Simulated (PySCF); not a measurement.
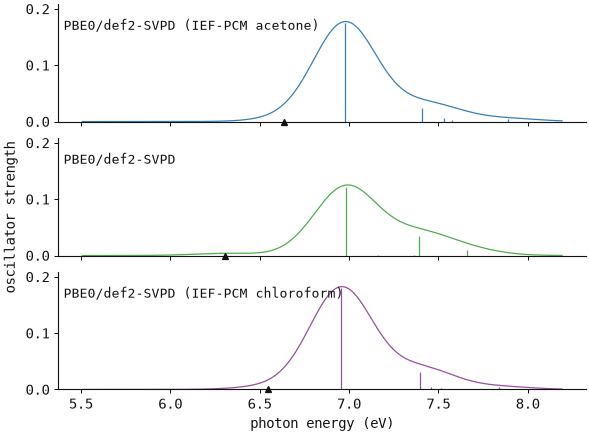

Vertical TDDFT spectra of C₃H₅N₃, SMILES Cn1cncn1 at one geometry and several levels (PySCF 2.14.0, at a PBE0-D3(BJ)/def2-SVP geometry (no frequency check)); sticks with Gaussians of 1/e half-width 0.25 eV, the triangle marks S1, which has the same leading orbital pair at all these levels. Only the lowest states were computed, so the high end is incomplete.

Order the levels by their S1 energy.

Answer. From lowest to highest: PBE0/def2-SVPD 6.31 eV, PBE0/def2-SVPD (IEF-PCM chloroform) 6.55 eV, PBE0/def2-SVPD (IEF-PCM acetone) 6.63 eV; a spread of 0.33 eV.

Caveats, for all or some of the runs: core orbitals are frozen in the response; states above the negative HOMO energy depend on the basis.

Cost: 3 timed runs behind this (TDDFT PBE0/def2-SVPD; inputs of 11 atoms) took 9.6 to 13 s of wall time each, on one thread of Intel Xeon 6975P-C. The hosts were shared, so the times are rough.
